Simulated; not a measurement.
**Molecular dynamics of GeH₃Cl₂F (part 1 of 3)**

System: GeH₃Cl₂F.
Method: RKS PBE/def2-SVP.

It belongs to a series of runs on one base structure; here: dynamics from the highest image of the converged band. Figures and captions count atoms from 1; the log counts them from 0 in places.

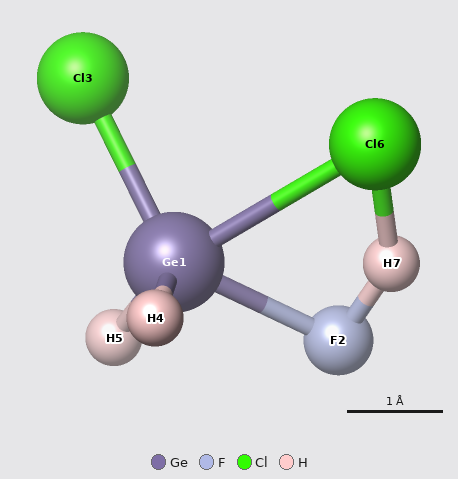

*The input geometry (ball-and-stick view, seen at a tilt; atoms are numbered from 1 in the order of the input). Sticks mark near contacts.*

Bond lengths as drawn: Cl–Ge 2.18 to 2.60 Å, Cl–H 1.56 Å, F–Ge 2.02 Å, F–H 1.15 Å and Ge–H 1.54 to 1.55 Å.

**The input**
```yaml
crystal:
  periodic: [false, false, false]
  atoms:
    - { symbol: Ge, position_ang: [0.136159, 0.136542, -0.088917] }
    - { symbol: F, position_ang: [-0.193309, 0.149206, 1.90796] }
    - { symbol: Cl, position_ang: [1.883888, -0.234981, -1.335573] }
    - { symbol: H, position_ang: [-0.785619, 1.239243, -0.640849] }
    - { symbol: H, position_ang: [-0.463213, -1.289647, -0.019439] }
    - { symbol: Cl, position_ang: [1.501077, 1.955529, 1.16863] }
    - { symbol: H, position_ang: [0.539117, 1.037005, 1.976088] }
basis:
  gaussian: { orbitals: def2-SVP }
hamiltonian:
  xc: pbe
md:
  timestep: 0.5
  n_steps: 200
  ensemble: nve
  temperature: 300.0
  initial_velocities: maxwell_boltzmann
  seed: 3468
```

Run as:
```bash
dft run input.yaml --threads 2 --pin off --max-ram 3072MiB --backend cpu --events-out ev --progress --plain --runs-dir out
```

**Log**
```
Engine: dft, aarch64-unknown-linux-gnu
Functional definition: PBE
  parameter kappa = 0.804
  parameter beta = 0.06672455060314922
  exchange = pbe_x(kappa = kappa, mu = beta*pi^2/3)
  correlation = pbe_c(beta = beta)
1063 factors; their error is unknown
mean field evaluation 1: about -84289.9699 eV, gradient 3.6e1 eV
mean field evaluation 2: about -84284.2365 eV, gradient 7.1e1 eV
mean field evaluation 4: about -84291.8775 eV, gradient 3.6e0 eV
mean field evaluation 8: about -84291.8421 eV, gradient 1.2e-1 eV
mean field -84291.84217544 eV, -3097.6680648849 hartree, gradient 7.9e-5 eV, S^2 0.000000; 0 other end points of the search recorded, 0 dependent functions left out
the calculation of the forces begins
reference -84291.84220519 eV, -3097.6680659780 hartree; 39, 39 occupied and 58, 58 virtual orbitals, 1063 factors
md step     0: t =     0.00 fs  T =   300.0 K  F+E_penalty+E_count = -84291.84217544 eV  E_kin = 0.193890 eV  conserved = -84291.64828545 eV  (25 SCF iters)
these checks for a lower state are left out or cut short: starts, cluster_reference, orbital_swaps, neighbouring_geometries, increment
1063 factors; their error is unknown
mean field evaluation 16: about -84291.9036 eV, gradient 9.3e-1 eV
mean field -84291.84108570 eV, -3097.6680248375 hartree, gradient 2.5e-5 eV, S^2 0.000000; 0 other end points of the search recorded, 0 dependent functions left out
the calculation of the forces begins
reference -84291.84111544 eV, -3097.6680259304 hartree; 39, 39 occupied and 58, 58 virtual orbitals, 1063 factors
md step     1: t =     0.50 fs  T =   298.3 K  F+E_penalty+E_count = -84291.84108570 eV  E_kin = 0.192799 eV  conserved = -84291.64828682 eV  (27 SCF iters)
[... from here on the SCF iterations and repeated set-up lines of each step are left out, up to the last step ...]
md step     2: t =     1.00 fs  T =   293.5 K  F+E_penalty+E_count = -84291.83796393 eV  E_kin = 0.189682 eV  conserved = -84291.64828219 eV  (27 SCF iters)
md step     3: t =     1.50 fs  T =   285.7 K  F+E_penalty+E_count = -84291.83290578 eV  E_kin = 0.184635 eV  conserved = -84291.64827113 eV  (27 SCF iters)
md step     4: t =     2.00 fs  T =   275.2 K  F+E_penalty+E_count = -84291.82611035 eV  E_kin = 0.177857 eV  conserved = -84291.64825352 eV  (27 SCF iters)
md step     5: t =     2.50 fs  T =   262.5 K  F+E_penalty+E_count = -84291.81788012 eV  E_kin = 0.169650 eV  conserved = -84291.64822971 eV  (27 SCF iters)
md step     6: t =     3.00 fs  T =   248.2 K  F+E_penalty+E_count = -84291.80861247 eV  E_kin = 0.160412 eV  conserved = -84291.64820092 eV  (27 SCF iters)
md step     7: t =     3.50 fs  T =   233.0 K  F+E_penalty+E_count = -84291.79877910 eV  E_kin = 0.150610 eV  conserved = -84291.64816923 eV  (28 SCF iters)
md step     8: t =     4.00 fs  T =   217.8 K  F+E_penalty+E_count = -84291.78889160 eV  E_kin = 0.140754 eV  conserved = -84291.64813773 eV  (28 SCF iters)
md step     9: t =     4.50 fs  T =   203.2 K  F+E_penalty+E_count = -84291.77945339 eV  E_kin = 0.131343 eV  conserved = -84291.64811002 eV  (28 SCF iters)
md step    10: t =     5.00 fs  T =   190.0 K  F+E_penalty+E_count = -84291.77090439 eV  E_kin = 0.122815 eV  conserved = -84291.64808953 eV  (28 SCF iters)
md step    11: t =     5.50 fs  T =   178.7 K  F+E_penalty+E_count = -84291.76356868 eV  E_kin = 0.115490 eV  conserved = -84291.64807842 eV  (28 SCF iters)
md step    12: t =     6.00 fs  T =   169.5 K  F+E_penalty+E_count = -84291.75762012 eV  E_kin = 0.109542 eV  conserved = -84291.64807771 eV  (27 SCF iters)
md step    13: t =     6.50 fs  T =   162.4 K  F+E_penalty+E_count = -84291.75307311 eV  E_kin = 0.104987 eV  conserved = -84291.64808564 eV  (28 SCF iters)
md step    14: t =     7.00 fs  T =   157.4 K  F+E_penalty+E_count = -84291.74980687 eV  E_kin = 0.101708 eV  conserved = -84291.64809903 eV  (28 SCF iters)
md step    15: t =     7.50 fs  T =   154.0 K  F+E_penalty+E_count = -84291.74761325 eV  E_kin = 0.099499 eV  conserved = -84291.64811400 eV  (28 SCF iters)
md step    16: t =     8.00 fs  T =   151.8 K  F+E_penalty+E_count = -84291.74625598 eV  E_kin = 0.098129 eV  conserved = -84291.64812698 eV  (28 SCF iters)
md step    17: t =     8.50 fs  T =   150.7 K  F+E_penalty+E_count = -84291.74552523 eV  E_kin = 0.097390 eV  conserved = -84291.64813552 eV  (28 SCF iters)
md step    18: t =     9.00 fs  T =   150.3 K  F+E_penalty+E_count = -84291.74527543 eV  E_kin = 0.097137 eV  conserved = -84291.64813870 eV  (26 SCF iters)
md step    19: t =     9.50 fs  T =   150.6 K  F+E_penalty+E_count = -84291.74544113 eV  E_kin = 0.097304 eV  conserved = -84291.64813733 eV  (27 SCF iters)
md step    20: t =    10.00 fs  T =   151.5 K  F+E_penalty+E_count = -84291.74603018 eV  E_kin = 0.097898 eV  conserved = -84291.64813228 eV  (28 SCF iters)
md step    21: t =    10.50 fs  T =   153.1 K  F+E_penalty+E_count = -84291.74710509 eV  E_kin = 0.098979 eV  conserved = -84291.64812565 eV  (28 SCF iters)
md step    22: t =    11.00 fs  T =   155.7 K  F+E_penalty+E_count = -84291.74875425 eV  E_kin = 0.100635 eV  conserved = -84291.64811927 eV  (28 SCF iters)
md step    23: t =    11.50 fs  T =   159.3 K  F+E_penalty+E_count = -84291.75106432 eV  E_kin = 0.102950 eV  conserved = -84291.64811468 eV  (28 SCF iters)
md step    24: t =    12.00 fs  T =   164.0 K  F+E_penalty+E_count = -84291.75409689 eV  E_kin = 0.105984 eV  conserved = -84291.64811282 eV  (28 SCF iters)
md step    25: t =    12.50 fs  T =   169.8 K  F+E_penalty+E_count = -84291.75787319 eV  E_kin = 0.109759 eV  conserved = -84291.64811416 eV  (28 SCF iters)
md step    26: t =    13.00 fs  T =   176.8 K  F+E_penalty+E_count = -84291.76236702 eV  E_kin = 0.114248 eV  conserved = -84291.64811856 eV  (28 SCF iters)
md step    27: t =    13.50 fs  T =   184.7 K  F+E_penalty+E_count = -84291.76750618 eV  E_kin = 0.119380 eV  conserved = -84291.64812572 eV  (28 SCF iters)
md step    28: t =    14.00 fs  T =   193.5 K  F+E_penalty+E_count = -84291.77317937 eV  E_kin = 0.125045 eV  conserved = -84291.64813450 eV  (27 SCF iters)
md step    29: t =    14.50 fs  T =   202.9 K  F+E_penalty+E_count = -84291.77924908 eV  E_kin = 0.131105 eV  conserved = -84291.64814388 eV  (28 SCF iters)
md step    30: t =    15.00 fs  T =   212.6 K  F+E_penalty+E_count = -84291.78556586 eV  E_kin = 0.137413 eV  conserved = -84291.64815311 eV  (28 SCF iters)
md step    31: t =    15.50 fs  T =   222.5 K  F+E_penalty+E_count = -84291.79198266 eV  E_kin = 0.143821 eV  conserved = -84291.64816196 eV  (28 SCF iters)
md step    32: t =    16.00 fs  T =   232.4 K  F+E_penalty+E_count = -84291.79836481 eV  E_kin = 0.150196 eV  conserved = -84291.64816880 eV  (28 SCF iters)
md step    33: t =    16.50 fs  T =   242.0 K  F+E_penalty+E_count = -84291.80460092 eV  E_kin = 0.156428 eV  conserved = -84291.64817330 eV  (28 SCF iters)
md step    34: t =    17.00 fs  T =   251.3 K  F+E_penalty+E_count = -84291.81060702 eV  E_kin = 0.162430 eV  conserved = -84291.64817688 eV  (28 SCF iters)
md step    35: t =    17.50 fs  T =   260.2 K  F+E_penalty+E_count = -84291.81632205 eV  E_kin = 0.168143 eV  conserved = -84291.64817925 eV  (27 SCF iters)
md step    36: t =    18.00 fs  T =   268.5 K  F+E_penalty+E_count = -84291.82170525 eV  E_kin = 0.173524 eV  conserved = -84291.64818121 eV  (28 SCF iters)
md step    37: t =    18.50 fs  T =   276.3 K  F+E_penalty+E_count = -84291.82672611 eV  E_kin = 0.178543 eV  conserved = -84291.64818316 eV  (26 SCF iters)
md step    38: t =    19.00 fs  T =   283.4 K  F+E_penalty+E_count = -84291.83135488 eV  E_kin = 0.183169 eV  conserved = -84291.64818595 eV  (28 SCF iters)
md step    39: t =    19.50 fs  T =   289.9 K  F+E_penalty+E_count = -84291.83555149 eV  E_kin = 0.187361 eV  conserved = -84291.64819038 eV  (28 SCF iters)
md step    40: t =    20.00 fs  T =   295.6 K  F+E_penalty+E_count = -84291.83925589 eV  E_kin = 0.191059 eV  conserved = -84291.64819686 eV  (28 SCF iters)
md step    41: t =    20.50 fs  T =   300.4 K  F+E_penalty+E_count = -84291.84238174 eV  E_kin = 0.194176 eV  conserved = -84291.64820578 eV  (28 SCF iters)
md step    42: t =    21.00 fs  T =   304.2 K  F+E_penalty+E_count = -84291.84481352 eV  E_kin = 0.196597 eV  conserved = -84291.64821691 eV  (27 SCF iters)
md step    43: t =    21.50 fs  T =   306.6 K  F+E_penalty+E_count = -84291.84641088 eV  E_kin = 0.198181 eV  conserved = -84291.64822957 eV  (27 SCF iters)
md step    44: t =    22.00 fs  T =   307.6 K  F+E_penalty+E_count = -84291.84702223 eV  E_kin = 0.198780 eV  conserved = -84291.64824200 eV  (27 SCF iters)
md step    45: t =    22.50 fs  T =   306.8 K  F+E_penalty+E_count = -84291.84651282 eV  E_kin = 0.198262 eV  conserved = -84291.64825132 eV  (27 SCF iters)
md step    46: t =    23.00 fs  T =   304.1 K  F+E_penalty+E_count = -84291.84480981 eV  E_kin = 0.196557 eV  conserved = -84291.64825307 eV  (26 SCF iters)
md step    47: t =    23.50 fs  T =   299.7 K  F+E_penalty+E_count = -84291.84196558 eV  E_kin = 0.193723 eV  conserved = -84291.64824258 eV  (27 SCF iters)
md step    48: t =    24.00 fs  T =   294.0 K  F+E_penalty+E_count = -84291.83822697 eV  E_kin = 0.190011 eV  conserved = -84291.64821616 eV  (27 SCF iters)
md step    49: t =    24.50 fs  T =   287.7 K  F+E_penalty+E_count = -84291.83408644 eV  E_kin = 0.185913 eV  conserved = -84291.64817318 eV  (28 SCF iters)
md step    50: t =    25.00 fs  T =   281.8 K  F+E_penalty+E_count = -84291.83027815 eV  E_kin = 0.182159 eV  conserved = -84291.64811949 eV  (27 SCF iters)
md step    51: t =    25.50 fs  T =   277.9 K  F+E_penalty+E_count = -84291.82767856 eV  E_kin = 0.179611 eV  conserved = -84291.64806762 eV  (27 SCF iters)
md step    52: t =    26.00 fs  T =   277.1 K  F+E_penalty+E_count = -84291.82710628 eV  E_kin = 0.179071 eV  conserved = -84291.64803505 eV  (28 SCF iters)
md step    53: t =    26.50 fs  T =   280.1 K  F+E_penalty+E_count = -84291.82906342 eV  E_kin = 0.181027 eV  conserved = -84291.64803612 eV  (28 SCF iters)
md step    54: t =    27.00 fs  T =   286.9 K  F+E_penalty+E_count = -84291.83352392 eV  E_kin = 0.185449 eV  conserved = -84291.64807492 eV  (27 SCF iters)
md step    55: t =    27.50 fs  T =   296.7 K  F+E_penalty+E_count = -84291.83987684 eV  E_kin = 0.191734 eV  conserved = -84291.64814256 eV  (28 SCF iters)
md step    56: t =    28.00 fs  T =   307.7 K  F+E_penalty+E_count = -84291.84707192 eV  E_kin = 0.198853 eV  conserved = -84291.64821883 eV  (26 SCF iters)
md step    57: t =    28.50 fs  T =   318.2 K  F+E_penalty+E_count = -84291.85392506 eV  E_kin = 0.205643 eV  conserved = -84291.64828213 eV  (28 SCF iters)
md step    58: t =    29.00 fs  T =   326.7 K  F+E_penalty+E_count = -84291.85945681 eV  E_kin = 0.211141 eV  conserved = -84291.64831560 eV  (27 SCF iters)
md step    59: t =    29.50 fs  T =   332.4 K  F+E_penalty+E_count = -84291.86314966 eV  E_kin = 0.214837 eV  conserved = -84291.64831284 eV  (28 SCF iters)
md step    60: t =    30.00 fs  T =   335.4 K  F+E_penalty+E_count = -84291.86505225 eV  E_kin = 0.216775 eV  conserved = -84291.64827702 eV  (27 SCF iters)
md step    61: t =    30.50 fs  T =   336.6 K  F+E_penalty+E_count = -84291.86573502 eV  E_kin = 0.217517 eV  conserved = -84291.64821794 eV  (27 SCF iters)
md step    62: t =    31.00 fs  T =   337.3 K  F+E_penalty+E_count = -84291.86613944 eV  E_kin = 0.217991 eV  conserved = -84291.64814797 eV  (26 SCF iters)
md step    63: t =    31.50 fs  T =   339.3 K  F+E_penalty+E_count = -84291.86737565 eV  E_kin = 0.219295 eV  conserved = -84291.64808043 eV  (28 SCF iters)
md step    64: t =    32.00 fs  T =   344.2 K  F+E_penalty+E_count = -84291.87050665 eV  E_kin = 0.222478 eV  conserved = -84291.64802912 eV  (27 SCF iters)
md step    65: t =    32.50 fs  T =   353.3 K  F+E_penalty+E_count = -84291.87633915 eV  E_kin = 0.228334 eV  conserved = -84291.64800527 eV  (27 SCF iters)
md step    66: t =    33.00 fs  T =   367.0 K  F+E_penalty+E_count = -84291.88524179 eV  E_kin = 0.237223 eV  conserved = -84291.64801836 eV  (28 SCF iters)
md step    67: t =    33.50 fs  T =   385.2 K  F+E_penalty+E_count = -84291.89700095 eV  E_kin = 0.248927 eV  conserved = -84291.64807401 eV  (27 SCF iters)
md step    68: t =    34.00 fs  T =   406.3 K  F+E_penalty+E_count = -84291.91074728 eV  E_kin = 0.262577 eV  conserved = -84291.64817049 eV  (28 SCF iters)
md step    69: t =    34.50 fs  T =   428.1 K  F+E_penalty+E_count = -84291.92500615 eV  E_kin = 0.276713 eV  conserved = -84291.64829336 eV  (27 SCF iters)
md step    70: t =    35.00 fs  T =   448.0 K  F+E_penalty+E_count = -84291.93794500 eV  E_kin = 0.289533 eV  conserved = -84291.64841233 eV  (26 SCF iters)
md step    71: t =    35.50 fs  T =   463.2 K  F+E_penalty+E_count = -84291.94786494 eV  E_kin = 0.299383 eV  conserved = -84291.64848198 eV  (27 SCF iters)
md step    72: t =    36.00 fs  T =   472.6 K  F+E_penalty+E_count = -84291.95389350 eV  E_kin = 0.305436 eV  conserved = -84291.64845736 eV  (27 SCF iters)
md step    73: t =    36.50 fs  T =   477.0 K  F+E_penalty+E_count = -84291.95663179 eV  E_kin = 0.308308 eV  conserved = -84291.64832361 eV  (27 SCF iters)
md step    74: t =    37.00 fs  T =   479.9 K  F+E_penalty+E_count = -84291.95831251 eV  E_kin = 0.310187 eV  conserved = -84291.64812520 eV  (28 SCF iters)
md step    75: t =    37.50 fs  T =   486.0 K  F+E_penalty+E_count = -84291.96206626 eV  E_kin = 0.314104 eV  conserved = -84291.64796212 eV  (27 SCF iters)
md step    76: t =    38.00 fs  T =   498.9 K  F+E_penalty+E_count = -84291.97040089 eV  E_kin = 0.322467 eV  conserved = -84291.64793434 eV  (26 SCF iters)
md step    77: t =    38.50 fs  T =   519.4 K  F+E_penalty+E_count = -84291.98373283 eV  E_kin = 0.335666 eV  conserved = -84291.64806647 eV  (27 SCF iters)
md step    78: t =    39.00 fs  T =   544.2 K  F+E_penalty+E_count = -84292.00003349 eV  E_kin = 0.351747 eV  conserved = -84291.64828696 eV  (28 SCF iters)
md step    79: t =    39.50 fs  T =   568.5 K  F+E_penalty+E_count = -84292.01589460 eV  E_kin = 0.367413 eV  conserved = -84291.64848132 eV  (28 SCF iters)
md step    80: t =    40.00 fs  T =   587.5 K  F+E_penalty+E_count = -84292.02825176 eV  E_kin = 0.379685 eV  conserved = -84291.64856674 eV  (26 SCF iters)
md step    81: t =    40.50 fs  T =   599.0 K  F+E_penalty+E_count = -84292.03567067 eV  E_kin = 0.387143 eV  conserved = -84291.64852744 eV  (25 SCF iters)
md step    82: t =    41.00 fs  T =   603.8 K  F+E_penalty+E_count = -84292.03864847 eV  E_kin = 0.390249 eV  conserved = -84291.64839942 eV  (25 SCF iters)
md step    83: t =    41.50 fs  T =   604.8 K  F+E_penalty+E_count = -84292.03910582 eV  E_kin = 0.390868 eV  conserved = -84291.64823774 eV  (28 SCF iters)
md step    84: t =    42.00 fs  T =   605.7 K  F+E_penalty+E_count = -84292.03954792 eV  E_kin = 0.391457 eV  conserved = -84291.64809125 eV  (27 SCF iters)
md step    85: t =    42.50 fs  T =   610.1 K  F+E_penalty+E_count = -84292.04228240 eV  E_kin = 0.394289 eV  conserved = -84291.64799359 eV  (27 SCF iters)
md step    86: t =    43.00 fs  T =   620.3 K  F+E_penalty+E_count = -84292.04886136 eV  E_kin = 0.400898 eV  conserved = -84291.64796327 eV  (28 SCF iters)
md step    87: t =    43.50 fs  T =   637.1 K  F+E_penalty+E_count = -84292.05976651 eV  E_kin = 0.411760 eV  conserved = -84291.64800617 eV  (27 SCF iters)
md step    88: t =    44.00 fs  T =   659.4 K  F+E_penalty+E_count = -84292.07431028 eV  E_kin = 0.426195 eV  conserved = -84291.64811559 eV  (27 SCF iters)
md step    89: t =    44.50 fs  T =   684.6 K  F+E_penalty+E_count = -84292.09075109 eV  E_kin = 0.442480 eV  conserved = -84291.64827063 eV  (27 SCF iters)
md step    90: t =    45.00 fs  T =   709.0 K  F+E_penalty+E_count = -84292.10665661 eV  E_kin = 0.458226 eV  conserved = -84291.64843071 eV  (26 SCF iters)
```

Time and hardware: the PBE/def2-SVP dynamics run behind this (7 atoms in its input) needed 4.5 min (wall time) on 2 threads of Arm Neoverse V2, with a peak memory of 0.16 GiB. The host was shared, and the program was a development build.
